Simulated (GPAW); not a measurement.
# How the smearing moves the magnetism of 1 ML Co on Nb(001), 3 substrate layers, part 2 of 2

Two starts of 1 ML Co on Nb(001), 3 substrate layers are run at each rung of the smearing. Which rung is enough?

GPAW 26.7.0; PBE; plane waves with GPAW's PAW setups, scalar-relativistic.

So far, largest spin moment in the augmentation sphere (μB): step 2 (rung 1 (width 0.4 eV), start ferro +) 0.775; step 3 (rung 1 (width 0.4 eV), start antiferro q=(1/2,1/2,0) +-) 0.784; step 4 (rung 2 (width 0.2 eV), start ferro +) 1.10; step 5 (rung 2 (width 0.2 eV), start antiferro q=(1/2,1/2,0) +-) 1.24; step 6 (rung 3 (width 0.1 eV), start ferro +) 1.12.

**7. Rung 3 (width 0.1 eV), start antiferro q=(1/2,1/2,0) +-**

Contents of order2.py:

```python
import json
import numpy as np
from ase import Atoms
from ase.parallel import paropen, parprint
from gpaw import GPAW

atoms = Atoms(['Nb', 'Nb', 'Nb', 'Nb', 'Nb', 'Nb', 'Co', 'Co'],
    cell=[[6.6558, 0.0, 0.0],
         [3.3279, 3.3279, 0.0],
         [0.0, 0.0, 18.633329]],
    scaled_positions=[[0.0, 0.0, 0.375671],
         [0.5, 0.0, 0.375671],
         [0.0, 0.5, 0.464971],
         [0.5, 0.5, 0.464971],
         [0.0, 0.0, 0.55427],
         [0.5, 0.0, 0.55427],
         [0.0, 0.5, 0.624329],
         [0.5, 0.5, 0.624329]],
    pbc=True,
    magmoms=[0.0, 0.0, 0.0, 0.0, 0.0, 0.0, 2.0, -2.0])
atoms.calc = GPAW(mode={'name': 'pw', 'ecut': 550},
    xc='PBE',
    kpts={'size': (4, 8, 1), 'gamma': True},
    occupations={'name': 'fermi-dirac', 'width': 0.1},
    convergence={'density': 1e-05, 'energy': 1e-05},
    maxiter=200,
    symmetry={'tolerance': 1e-4},
    txt='order2.txt')
e = atoms.get_potential_energy(force_consistent=True)
res = {'free_energy': e, 'energy_sigma0': atoms.get_potential_energy(), 'fermi_energy': atoms.calc.get_fermi_level()}
res['moments'] = atoms.get_magnetic_moments().tolist()
res['total'] = atoms.get_magnetic_moment()
parprint('site moments (muB):', np.round(res['moments'], 3))
parprint(f"total moment: {res['total']:.3f} muB")
parprint(f'free energy: {e:.6f} eV')
atoms.calc.write('order2.gpw')
with paropen('results.json', 'w') as f:
    json.dump(res, f)
```

Run with:

```sh
> OMP_NUM_THREADS=1 mpirun -n 4 gpaw python order2.py > order2.log
```

Log:

```text
site moments (muB): [-0.    -0.     0.032 -0.032  0.     0.     1.299 -1.299]
total moment: -0.000 muB
free energy: -71.950638 eV

--- order2.txt ---
Input parameters:
  mode=PW(ecut=550),
  convergence={'density': 1e-05, 'energy': 1e-05},
  kpts=MonkhorstPack(size=(4, 8, 1), gamma=True),
  maxiter=200,
  occupations=Occupations(name='fermi-dirac', width=0.1),
  symmetry=Symmetry(tolerance=0.0001),
  xc=XC(name='PBE')

[...]
|         40 |         0.042 |     1.000 |         0.042 |     1.000 |
[...]
|         50 |         1.865 |     0.000 |         1.865 |     0.000 |
|         51 |         1.966 |     0.000 |         1.966 |     0.000 |
|         52 |         1.966 |     0.000 |         1.966 |     0.000 |
|        ... |               |           |               |           |
|         61 |         4.341 |     0.000 |         4.341 |     0.000 |

No gap
No difference between direct/indirect transitions

[key lines of the parts left out:]
Free energy:     -71.950638
Converged in 32 steps
dipole moment: (-139.619519, -48.721821, -0.120180)  # |e|*Ang
Fermi level: 1.053
```

Run time: 8.2 min. Hardware: 4 MPI ranks of Arm Neoverse V1, shared host; peak memory 2.4 GiB; 33 min of CPU time.

Read from the output:

```
magnetization  : 0 μB
final state    : antiferromagnetic
largest moment : 1.299 μB
```

This start lies -22.9 meV a seeded atom from the first, a change of -10.0 meV since rung 2; its largest moment is 1.30 μB.

**8. Rung 4 (width 0.05 eV), start ferro +**

Contents of order1.py:

```python
import json
import numpy as np
from ase import Atoms
from ase.parallel import paropen, parprint
from gpaw import GPAW

atoms = Atoms(['Nb', 'Nb', 'Nb', 'Co'],
    cell=[[3.3279, 0.0, 0.0],
         [0.0, 3.3279, 0.0],
         [0.0, 0.0, 18.633329]],
    scaled_positions=[[0.0, 0.0, 0.375671],
         [0.5, 0.5, 0.464971],
         [0.0, 0.0, 0.55427],
         [0.5, 0.5, 0.624329]],
    pbc=True,
    magmoms=[0.0, 0.0, 0.0, 2.0])
atoms.calc = GPAW(mode={'name': 'pw', 'ecut': 550},
    xc='PBE',
    kpts={'size': (8, 8, 1), 'gamma': True},
    occupations={'name': 'fermi-dirac', 'width': 0.05},
    convergence={'density': 1e-05, 'energy': 1e-05},
    maxiter=200,
    symmetry={'tolerance': 1e-4},
    txt='order1.txt')
e = atoms.get_potential_energy(force_consistent=True)
res = {'free_energy': e, 'energy_sigma0': atoms.get_potential_energy(), 'fermi_energy': atoms.calc.get_fermi_level()}
res['moments'] = atoms.get_magnetic_moments().tolist()
res['total'] = atoms.get_magnetic_moment()
parprint('site moments (muB):', np.round(res['moments'], 3))
parprint(f"total moment: {res['total']:.3f} muB")
parprint(f'free energy: {e:.6f} eV')
atoms.calc.write('order1.gpw')
with paropen('results.json', 'w') as f:
    json.dump(res, f)
```

Run with:

```sh
> OMP_NUM_THREADS=1 mpirun -n 4 gpaw python order1.py > order1.log
```

Log:

```text
site moments (muB): [-0.12   0.027 -0.156  1.097]
total moment: 0.700 muB
free energy: -35.879133 eV

--- order1.txt ---
Input parameters:
  mode=PW(ecut=550),
  convergence={'density': 1e-05, 'energy': 1e-05},
  kpts=MonkhorstPack(size=(8, 8, 1), gamma=True),
  maxiter=200,
  occupations=Occupations(name='fermi-dirac', width=0.05),
  symmetry=Symmetry(tolerance=0.0001),
  xc=XC(name='PBE')

[...]
|         18 |        -0.382 |     1.000 |         0.214 |     1.000 |
[...]
|         28 |         2.016 |     0.000 |         1.911 |     0.000 |
|         29 |         2.707 |     0.000 |         2.833 |     0.000 |
|         30 |         3.400 |     0.000 |         3.350 |     0.000 |
|        ... |               |           |               |           |
|         33 |         4.199 |     0.000 |         4.148 |     0.000 |

No gap
No difference between direct/indirect transitions

[key lines of the parts left out:]
Free energy:     -35.879133
Converged in 29 steps
dipole moment: (-24.363187, -24.363187, -0.062375)  # |e|*Ang
Fermi level: 1.049
```

Elapsed: 84 s, on 4 MPI ranks; peak memory 1.2 GiB.

This step gave:

```
magnetization  : 0.6996 μB
final state    : ferromagnetic
largest moment : 1.097 μB
```

The largest moment moves by -0.02 μB from rung 3, at 1.1 times its CPU time.

**9. Rung 4 (width 0.05 eV), start antiferro q=(1/2,1/2,0) +-**

order2.py is the script of step 7 with these lines changed:

```diff
@@ -23,3 +23,3 @@
     kpts={'size': (4, 8, 1), 'gamma': True},
-    occupations={'name': 'fermi-dirac', 'width': 0.1},
+    occupations={'name': 'fermi-dirac', 'width': 0.05},
     convergence={'density': 1e-05, 'energy': 1e-05},
```

Run with:

```sh
> OMP_NUM_THREADS=1 mpirun -n 4 gpaw python order2.py > order2.log
```

Log:

```text
site moments (muB): [-0.     0.     0.025 -0.025  0.    -0.     1.32  -1.32 ]
total moment: 0.000 muB
free energy: -71.810180 eV

--- order2.txt ---
Input parameters:
  mode=PW(ecut=550),
  convergence={'density': 1e-05, 'energy': 1e-05},
  kpts=MonkhorstPack(size=(4, 8, 1), gamma=True),
  maxiter=200,
  occupations=Occupations(name='fermi-dirac', width=0.05),
  symmetry=Symmetry(tolerance=0.0001),
  xc=XC(name='PBE')

[...]
|         40 |         0.032 |     1.000 |         0.032 |     1.000 |
[...]
|         50 |         1.861 |     0.000 |         1.861 |     0.000 |
|         51 |         1.964 |     0.000 |         1.964 |     0.000 |
|         52 |         1.964 |     0.000 |         1.964 |     0.000 |
|        ... |               |           |               |           |
|         61 |         4.340 |     0.000 |         4.340 |     0.000 |

No gap
No difference between direct/indirect transitions

[key lines of the parts left out:]
Free energy:     -71.810180
Converged in 29 steps
dipole moment: (-139.626336, -48.723979, -0.118496)  # |e|*Ang
Fermi level: 1.055
```

Run time: 7.9 min. Hardware: 4 MPI ranks; peak memory 2.4 GiB.

This step gave:

| Property | Result |
| --- | --- |
| magnetization | 0 μB |
| final state | antiferromagnetic |
| largest moment | 1.320 μB |

This start lies -26.0 meV a seeded atom from the first, a change of -3.1 meV since rung 3; its largest moment is 1.32 μB.

**10. Rung 5 (width 0.02 eV), start ferro +**

order1.py is the script of step 8 with these lines changed:

```diff
@@ -19,3 +19,3 @@
     kpts={'size': (8, 8, 1), 'gamma': True},
-    occupations={'name': 'fermi-dirac', 'width': 0.05},
+    occupations={'name': 'fermi-dirac', 'width': 0.02},
     convergence={'density': 1e-05, 'energy': 1e-05},
```

Run with:

```sh
> OMP_NUM_THREADS=1 mpirun -n 4 gpaw python order1.py > order1.log
```

Log:

```text
site moments (muB): [-0.14   0.039 -0.164  1.067]
total moment: 0.617 muB
free energy: -35.860258 eV

--- order1.txt ---
Input parameters:
  mode=PW(ecut=550),
  convergence={'density': 1e-05, 'energy': 1e-05},
  kpts=MonkhorstPack(size=(8, 8, 1), gamma=True),
  maxiter=200,
  occupations=Occupations(name='fermi-dirac', width=0.02),
  symmetry=Symmetry(tolerance=0.0001),
  xc=XC(name='PBE')

[...]
|         18 |        -0.356 |     1.000 |         0.221 |     1.000 |
[...]
|         28 |         2.019 |     0.000 |         1.900 |     0.000 |
|         29 |         2.708 |     0.000 |         2.827 |     0.000 |
|         30 |         3.399 |     0.000 |         3.342 |     0.000 |
|        ... |               |           |               |           |
|         33 |         4.199 |     0.000 |         4.142 |     0.000 |

No gap
No difference between direct/indirect transitions

[key lines of the parts left out:]
Free energy:     -35.860258
Converged in 28 steps
dipole moment: (-24.363837, -24.363837, -0.062345)  # |e|*Ang
Fermi level: 1.061
```

Run time: 82 s. Hardware: 4 MPI ranks; peak memory 1.2 GiB.

Read from the output:

```yaml
magnetization: 0.6167 μB
final_state: ferromagnetic
largest_moment: 1.067 μB
```

The largest moment moves by -0.03 μB from rung 4, at 0.98 times its CPU time.

**11. Rung 5 (width 0.02 eV), start antiferro q=(1/2,1/2,0) +-**

order2.py is the script of step 9 with these lines changed:

```diff
@@ -23,3 +23,3 @@
     kpts={'size': (4, 8, 1), 'gamma': True},
-    occupations={'name': 'fermi-dirac', 'width': 0.05},
+    occupations={'name': 'fermi-dirac', 'width': 0.02},
     convergence={'density': 1e-05, 'energy': 1e-05},
```

Run with:

```sh
> OMP_NUM_THREADS=1 mpirun -n 4 gpaw python order2.py > order2.log
```

Log:

```text
site moments (muB): [-0.     0.     0.022 -0.022  0.    -0.     1.329 -1.329]
total moment: -0.000 muB
free energy: -71.769659 eV

--- order2.txt ---
Input parameters:
  mode=PW(ecut=550),
  convergence={'density': 1e-05, 'energy': 1e-05},
  kpts=MonkhorstPack(size=(4, 8, 1), gamma=True),
  maxiter=200,
  occupations=Occupations(name='fermi-dirac', width=0.02),
  symmetry=Symmetry(tolerance=0.0001),
  xc=XC(name='PBE')
[...]
|         40 |         0.024 |     1.000 |         0.024 |     1.000 |
[...]
|         50 |         1.851 |     0.000 |         1.851 |     0.000 |
|         51 |         1.956 |     0.000 |         1.956 |     0.000 |
|         52 |         1.956 |     0.000 |         1.956 |     0.000 |
|        ... |               |           |               |           |
|         61 |         4.330 |     0.000 |         4.330 |     0.000 |

No gap
No difference between direct/indirect transitions

[key lines of the parts left out:]
Free energy:     -71.769659
Converged in 35 steps
dipole moment: (-139.629278, -48.724642, -0.122385)  # |e|*Ang
Fermi level: 1.045
```

The job ended after 9.3 min (4 MPI ranks; peak memory 2.4 GiB; 37 min of CPU time).

Numbers from this step:

```yaml
magnetization: 0 μB
final_state: antiferromagnetic
largest_moment: 1.329 μB
```

This start lies -24.6 meV a seeded atom from the first, a change of +1.4 meV since rung 4; its largest moment is 1.33 μB.

**12. The rungs together**

Ladder, by row:

```csv
rung,smearing (eV),state from the first start,state from the second start,second less first (meV a seeded atom),"moment, first (μB)","moment, second (μB)",CPU time (s)
1,0.4,ferromagnetic,antiferromagnetic,1.034,0.7746,0.784,2873
2,0.2,ferromagnetic,antiferromagnetic,-12.92,1.102,1.243,2262
3,0.1,ferromagnetic,antiferromagnetic,-22.9,1.118,1.299,2287
4,0.05,ferromagnetic,antiferromagnetic,-25.96,1.097,1.32,2222
5,0.02,ferromagnetic,antiferromagnetic,-24.57,1.067,1.329,2555
```

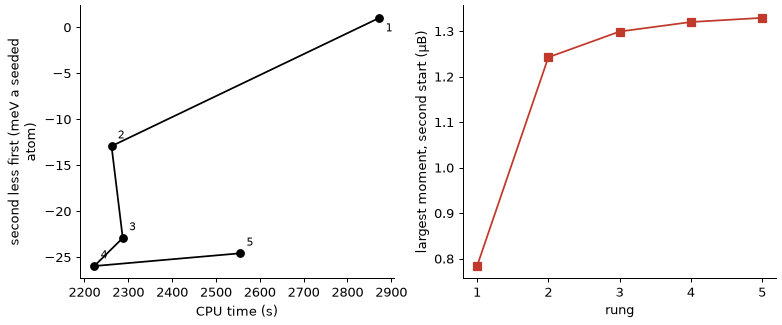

Result against cost, rungs numbered as in the table, and the moment by rung.

**13. What came out**

- range of the moment in the table, second start: 0.784 to 1.33 μB
- range of CPU time: 37 min to 48 min
- range of the energy difference: -26.0 to 1.03 meV a seeded atom
- first rung from which all stay within 2 meV of the last: 3

What this shows: From rung 3 on the result stays within 1.7 meV of the last rung, inside the margin of 2 meV set for it, at 90 % of the last rung's cost. The sign of the difference changes along the ladder, so the order that comes out lowest hangs on the rung. The mesh stays the same, and a narrow smearing needs a finer one, so the last rung is no sure reference.

[Logs and program files are shortened in this print: banners, set-up blocks, solver, clock and traceback lines can be left out without a mark of their own.]

[Logs are printed without paths, hosts, clocks, repeated set-up lines and the standing remarks that a program may print on its own settings, such as how far it seeks lower states.]

[Hosts, paths, dates, database ids (printed as entryN), source tags and the programs' standing remarks are cut or masked in the printed files.]

[Where a cell is said to come from a database of computed structures, the database is the Materials Project.]
